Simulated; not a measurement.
# Geometry relaxation, with input and output: C2H5AlFNO (part 2 of 2)

Continued. System: C2H5AlFNO, SMILES CN=[C](F)[AlH][OH]. Method: RKS PBE0-D4/6-31G. It belongs to a series of runs on one base structure; here: start relaxed.

Geometry of the input (Å):
```
C  -0.4143  -1.9031  0.9897
N  -0.4811  -0.5929  0.2884
C  0.5578  -0.0455  -0.1933
F  1.8784  -0.6378  -0.0516
Al 0.4723  1.6768  -1.1204
O  -1.1563  2.5279  -1.2894
H  0.2027  -1.7913  1.8888
H  -0.0414  -2.6376  0.2977
H  -1.4924  -2.1001  1.3284
H  1.7907  2.3727  -1.6621
H  -1.2512  3.0740  -0.4558
```

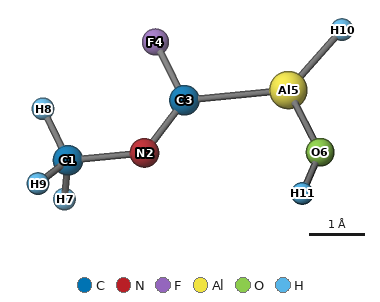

**Figure 1.** The geometry at step 17 of the log (ball-and-stick view, seen at a tilt; atoms are numbered from 1 in the order of the input).

## Trajectory as extended XYZ, continued
```
11
Properties=species:S:1:pos:R:3:forces:R:3 step=5 energy=-14991.46325
C    -0.4403   -1.8342    0.9874    0.0257  -0.1407   0.0091
N    -0.4732   -0.5396    0.3181    0.4704   0.6746  -0.2722
C     0.5495    0.0396   -0.1711   -0.7610  -0.7558   0.2405
F     1.8218   -0.6301   -0.1049   -0.0365   0.1662  -0.0003
Al    0.5355    1.7788   -1.1251    0.3586  -0.2017   0.3717
O    -0.8279    2.8069   -0.9630   -0.1248  -0.1571  -0.0735
H     0.2157   -1.8115    1.8654    0.0008   0.0155  -0.0199
H    -0.0648   -2.6173    0.3189    0.0232   0.0020  -0.0014
H    -1.4503   -2.0958    1.3048    0.0322   0.0231  -0.0042
H     1.9102    2.1544   -1.8149   -0.0989   0.2627  -0.2085
H    -1.7110    2.6920   -0.5953    0.1102   0.1112  -0.0414
11
Properties=species:S:1:pos:R:3:forces:R:3 step=7 energy=-14991.53115
C    -0.4525   -1.8410    0.9992    0.0045  -0.0129  -0.0247
N    -0.4657   -0.5360    0.3355    0.0323   0.0894  -0.0201
C     0.5599   -0.0021   -0.1694   -0.0578  -0.0869   0.0729
F     1.8220   -0.6869   -0.1059   -0.0063   0.0234  -0.0189
Al    0.5937    1.7627   -1.0722    0.1012   0.0368  -0.0715
O    -0.8028    2.7464   -0.9899   -0.0067  -0.0479   0.0257
H     0.2020   -1.8273    1.8777    0.0035   0.0145  -0.0067
H    -0.0831   -2.6228    0.3264    0.0028   0.0019   0.0046
H    -1.4658   -2.0871    1.3140    0.0004   0.0013  -0.0030
H     1.8423    2.3299   -1.8767   -0.0084  -0.0355   0.0261
H    -1.6848    2.7072   -0.6184   -0.0655   0.0158   0.0157
11
Properties=species:S:1:pos:R:3:forces:R:3 step=9 energy=-14991.53317
C    -0.4550   -1.8304    0.9972    0.0033   0.0049  -0.0042
N    -0.4670   -0.5203    0.3420   -0.0101   0.0063   0.0144
C     0.5599    0.0033   -0.1682    0.0219   0.0110  -0.0145
F     1.8151   -0.6944   -0.1214    0.0035  -0.0085  -0.0020
Al    0.6070    1.7678   -1.0710    0.0059  -0.0095  -0.0075
O    -0.8065    2.7257   -0.9762   -0.0837  -0.0150   0.0165
H     0.2061   -1.8206    1.8708   -0.0047  -0.0029   0.0014
H    -0.0910   -2.6095    0.3185   -0.0008   0.0022   0.0016
H    -1.4666   -2.0748    1.3178   -0.0015  -0.0004  -0.0026
H     1.8588    2.3296   -1.8700   -0.0020  -0.0005   0.0132
H    -1.6957    2.6666   -0.6191    0.0681   0.0123  -0.0163
11
Properties=species:S:1:pos:R:3:forces:R:3 step=10 energy=-14991.53544
C    -0.4515   -1.8098    1.0167    0.0490  -0.0650   0.0304
N    -0.4453   -0.4850    0.3920    0.2616   0.0803  -0.0977
C     0.5679   -0.0138   -0.2011   -0.1241  -0.1518   0.0825
F     1.7761   -0.7938   -0.2860   -0.1379   0.0974   0.0060
Al    0.6133    1.7712   -1.0610    0.0225  -0.0049   0.0074
O    -0.8216    2.6956   -0.9826    0.0974   0.0211  -0.0341
H     0.1460   -1.7907    1.9389   -0.0786  -0.0094  -0.0778
H    -0.0169   -2.5721    0.3569   -0.0487   0.0497   0.0740
H    -1.4785   -2.0779    1.2690    0.0602   0.0064  -0.0208
H     1.8829    2.3785   -1.7969   -0.0143  -0.0038  -0.0007
H    -1.7072    2.6409   -0.6254   -0.0871  -0.0199   0.0308
11
Properties=species:S:1:pos:R:3:forces:R:3 step=11 energy=-14991.53713
C    -0.4498   -1.8102    1.0189    0.0313  -0.0461   0.0122
N    -0.4417   -0.4860    0.3926    0.1509   0.0502  -0.0574
C     0.5668   -0.0168   -0.2075   -0.1224  -0.0720   0.0786
F     1.7711   -0.7938   -0.2956   -0.0270   0.0284  -0.0156
Al    0.6131    1.7707   -1.0616    0.0229  -0.0055   0.0041
O    -0.8189    2.6988   -0.9786    0.0290   0.0208  -0.0156
H     0.1358   -1.7887    1.9475   -0.0577   0.0006  -0.0600
H    -0.0079   -2.5729    0.3658   -0.0315   0.0378   0.0572
H    -1.4785   -2.0803    1.2605    0.0452   0.0051  -0.0149
H     1.8820    2.3798   -1.7969   -0.0093  -0.0044  -0.0014
H    -1.7069    2.6425   -0.6247   -0.0314  -0.0150   0.0128
11
Properties=species:S:1:pos:R:3:forces:R:3 step=13 energy=-14991.53144 accepted=F
C    -0.4319   -1.8026    1.0520    0.0863  -0.2558   0.3432
N    -0.3954   -0.4621    0.4636    0.2161  -0.0270  -0.1234
C     0.5508   -0.0355   -0.2572   -0.0035  -0.1920   0.0370
F     1.6872   -0.8804   -0.5575   -0.2377   0.1402   0.0801
Al    0.6134    1.7711   -1.0675   -0.0020   0.0386   0.0170
O    -0.8053    2.7213   -0.9409   -0.0159  -0.0271   0.0199
H    -0.1096   -1.7187    2.1186   -0.2314  -0.1194  -0.6586
H     0.2371   -2.5198    0.5306   -0.3705   0.3115   0.3059
H    -1.4790   -2.1619    1.0398    0.5289   0.1281   0.0074
H     1.8815    2.3825   -1.8003   -0.0059  -0.0043  -0.0103
H    -1.6836    2.6492   -0.5609    0.0355   0.0071  -0.0182
11
Properties=species:S:1:pos:R:3:forces:R:3 step=15 energy=-14991.54813
C    -0.4320   -1.7977    1.0497   -0.0297  -0.1862   0.0957
N    -0.3963   -0.4707    0.4468    0.1813   0.1664   0.0335
C     0.5609   -0.0384   -0.2527   -0.1042  -0.0360  -0.1363
F     1.6871   -0.8808   -0.5518   -0.0173   0.0333   0.0750
Al    0.6179    1.7724   -1.0611   -0.0079  -0.0160   0.0038
O    -0.8055    2.7140   -0.9349   -0.0130  -0.0052   0.0238
H    -0.1164   -1.7110    2.1012   -0.0854  -0.0287  -0.1804
H     0.2244   -2.5205    0.5468   -0.0977   0.0777   0.0778
H    -1.4680   -2.1532    1.0388    0.1528  -0.0026   0.0157
H     1.8757    2.3874   -1.8094   -0.0008  -0.0046   0.0037
H    -1.6826    2.6416   -0.5532    0.0219   0.0019  -0.0122
11
Properties=species:S:1:pos:R:3:forces:R:3 step=16 energy=-14991.54656 accepted=F
C    -0.4305   -1.7959    1.0537    0.0565  -0.1868   0.2573
N    -0.3864   -0.4643    0.4549    0.0457  -0.0165  -0.2155
C     0.5476   -0.0488   -0.2865    0.0942  -0.0670   0.2059
F     1.6938   -0.8835   -0.5577   -0.1924   0.0744  -0.0239
Al    0.6114    1.7682   -1.0780   -0.0213  -0.0037  -0.0056
O    -0.8000    2.7240   -0.9171    0.0009  -0.0216   0.0128
H    -0.1711   -1.7051    2.1249   -0.0951  -0.0415  -0.3322
H     0.2650   -2.5084    0.5822   -0.1805   0.1584   0.1249
H    -1.4616   -2.1754    0.9960    0.2741   0.1038  -0.0092
H     1.8693    2.3809   -1.8275   -0.0035  -0.0038  -0.0043
H    -1.6723    2.6516   -0.5245    0.0212   0.0043  -0.0104
11
Properties=species:S:1:pos:R:3:forces:R:3 step=17 energy=-14991.55205
C    -0.4314   -1.7915    1.0501   -0.0215  -0.0730   0.0640
N    -0.3921   -0.4596    0.4524    0.0681   0.0458   0.0092
C     0.5561   -0.0365   -0.2635    0.0137  -0.0576  -0.0496
F     1.6816   -0.8830   -0.5565   -0.0290   0.0316   0.0249
Al    0.6216    1.7717   -1.0697   -0.0302  -0.0105   0.0127
O    -0.8041    2.7053   -0.9208   -0.0041   0.0242  -0.0016
H    -0.1455   -1.7066    2.1067   -0.0415  -0.0099  -0.0818
H     0.2400   -2.5070    0.5625   -0.0399   0.0392   0.0303
H    -1.4614   -2.1565    1.0144    0.0696   0.0022   0.0002
H     1.8778    2.3834   -1.8220   -0.0013   0.0069  -0.0038
H    -1.6775    2.6234   -0.5332    0.0161   0.0010  -0.0045
11
Properties=species:S:1:pos:R:3:forces:R:3 step=19 energy=-14991.55694
C    -0.4219   -1.7936    1.0607   -0.0094  -0.0601   0.0107
N    -0.3749   -0.4638    0.4621   -0.0098   0.0469  -0.0097
C     0.5544   -0.0477   -0.2817    0.0009  -0.0301   0.0127
F     1.6690   -0.8963   -0.5991    0.0029   0.0113  -0.0103
Al    0.6073    1.7646   -1.0820    0.0051  -0.0061  -0.0052
O    -0.7914    2.7312   -0.8924    0.0005  -0.0039   0.0046
H    -0.2783   -1.6925    2.1408   -0.0050   0.0146   0.0089
H     0.3295   -2.4823    0.6646    0.0147   0.0145  -0.0055
H    -1.4208   -2.2074    0.9036   -0.0014   0.0052  -0.0048
H     1.8487    2.3580   -1.8732   -0.0013   0.0054  -0.0030
H    -1.6564    2.6729   -0.4831    0.0030   0.0022   0.0017
11
Properties=species:S:1:pos:R:3:forces:R:3 step=21 energy=-14991.55822
C    -0.4187   -1.7929    1.0663   -0.0187  -0.0352   0.0364
N    -0.3751   -0.4644    0.4596    0.0218  -0.0236   0.0132
C     0.5492   -0.0551   -0.2941   -0.0131   0.0644  -0.0255
F     1.6598   -0.9019   -0.6252    0.0029  -0.0321   0.0178
Al    0.6031    1.7582   -1.0942   -0.0132  -0.0101   0.0023
O    -0.7806    2.7382   -0.8662   -0.0049   0.0011   0.0094
H    -0.3756   -1.6721    2.1558   -0.0053  -0.0262  -0.0995
H     0.3932   -2.4523    0.7393   -0.0694   0.0434   0.0342
H    -1.3868   -2.2463    0.8264    0.0854   0.0172   0.0227
H     1.8314    2.3405   -1.9144   -0.0057   0.0039  -0.0017
H    -1.6348    2.6912   -0.4329    0.0203  -0.0028  -0.0093
11
Properties=species:S:1:pos:R:3:forces:R:3 step=22 energy=-14991.55870
C    -0.4191   -1.7928    1.0659   -0.0077  -0.0038   0.0025
N    -0.3770   -0.4656    0.4563    0.0211  -0.0034   0.0228
C     0.5492   -0.0552   -0.2946   -0.0216   0.0229  -0.0219
F     1.6600   -0.9037   -0.6217    0.0094  -0.0142   0.0135
Al    0.6026    1.7573   -1.0959   -0.0081  -0.0006   0.0033
O    -0.7790    2.7394   -0.8644   -0.0036  -0.0016   0.0070
H    -0.3783   -1.6709    2.1534   -0.0051  -0.0081  -0.0351
H     0.3938   -2.4502    0.7431   -0.0236   0.0116   0.0109
H    -1.3835   -2.2496    0.8255    0.0294   0.0010   0.0060
H     1.8293    2.3417   -1.9171   -0.0051  -0.0010  -0.0024
H    -1.6327    2.6926   -0.4300    0.0150  -0.0027  -0.0067
11
Properties=species:S:1:pos:R:3:forces:R:3 step=23 energy=-14991.55916
C    -0.4197   -1.7925    1.0644    0.0009   0.0022   0.0001
N    -0.3776   -0.4655    0.4554   -0.0012   0.0006  -0.0006
C     0.5493   -0.0539   -0.2941    0.0000   0.0005   0.0059
F     1.6654   -0.9003   -0.6107    0.0033  -0.0036  -0.0008
Al    0.6007    1.7557   -1.1009   -0.0044  -0.0017   0.0005
O    -0.7747    2.7426   -0.8555    0.0011   0.0009  -0.0004
H    -0.4019   -1.6708    2.1515   -0.0025  -0.0003   0.0000
H     0.4038   -2.4432    0.7582    0.0000   0.0022   0.0001
H    -1.3741   -2.2588    0.8058    0.0017  -0.0002  -0.0036
H     1.8183    2.3331   -1.9397   -0.0005   0.0003  -0.0032
H    -1.6244    2.6968   -0.4140    0.0014  -0.0008   0.0021
11
Properties=species:S:1:pos:R:3:forces:R:3 step=25 energy=-14991.55955
C    -0.4223   -1.7916    1.0609    0.0028  -0.0225   0.0218
N    -0.3824   -0.4677    0.4457   -0.0271  -0.0028  -0.0390
C     0.5497   -0.0537   -0.2958    0.0477  -0.0194   0.0472
F     1.6830   -0.8905   -0.5809   -0.0237   0.0153  -0.0186
Al    0.5938    1.7482   -1.1189   -0.0065   0.0089  -0.0075
O    -0.7619    2.7508   -0.8282    0.0072  -0.0006   0.0010
H    -0.4849   -1.6634    2.1460    0.0013  -0.0079  -0.0264
H     0.4415   -2.4167    0.8149   -0.0234   0.0161   0.0106
H    -1.3410   -2.2922    0.7393    0.0278   0.0194   0.0094
H     1.7835    2.3072   -2.0096   -0.0056  -0.0047   0.0030
H    -1.5938    2.7128   -0.3529   -0.0005  -0.0018  -0.0014
11
Properties=species:S:1:pos:R:3:forces:R:3 step=27 energy=-14991.55980
C    -0.4225   -1.7916    1.0606   -0.0026  -0.0134   0.0068
N    -0.3824   -0.4681    0.4446   -0.0027   0.0093  -0.0024
C     0.5528   -0.0522   -0.2919    0.0150  -0.0257  -0.0037
F     1.6829   -0.8906   -0.5833   -0.0123   0.0162   0.0026
Al    0.5933    1.7481   -1.1191   -0.0006   0.0081   0.0047
O    -0.7610    2.7518   -0.8258    0.0017  -0.0024  -0.0019
H    -0.4901   -1.6631    2.1448    0.0000  -0.0009  -0.0086
H     0.4428   -2.4153    0.8194   -0.0060   0.0053   0.0017
H    -1.3383   -2.2936    0.7356    0.0082   0.0056   0.0023
H     1.7812    2.3045   -2.0132   -0.0036  -0.0017  -0.0010
H    -1.5933    2.7132   -0.3513    0.0028  -0.0005  -0.0004
11
Properties=species:S:1:pos:R:3:forces:R:3 step=28 energy=-14991.55984
C    -0.4233   -1.7916    1.0596   -0.0034  -0.0140   0.0097
N    -0.3833   -0.4689    0.4420   -0.0009   0.0075  -0.0034
C     0.5540   -0.0521   -0.2912    0.0142  -0.0144  -0.0046
F     1.6875   -0.8875   -0.5768   -0.0121   0.0108   0.0038
Al    0.5921    1.7468   -1.1218   -0.0034   0.0058   0.0017
O    -0.7583    2.7535   -0.8200   -0.0008  -0.0025   0.0006
H    -0.5066   -1.6617    2.1427    0.0013  -0.0032  -0.0144
H     0.4490   -2.4104    0.8306   -0.0099   0.0062   0.0032
H    -1.3317   -2.2997    0.7228    0.0113   0.0049   0.0049
H     1.7729    2.2985   -2.0282   -0.0028  -0.0009   0.0009
H    -1.5872    2.7162   -0.3394    0.0065  -0.0003  -0.0025
```

## Summary

```tsv
quantity	value
outcome	converged
total energy	−14991.5599 eV
mean-field energy	−14991.3899 eV
largest force (length of the vector) at the end	0.021 eV/Å
hardware	1 thread of Arm Neoverse N1, 24 GiB of memory available, shared host
wall time	3 min
peak memory	0.18 GiB
```
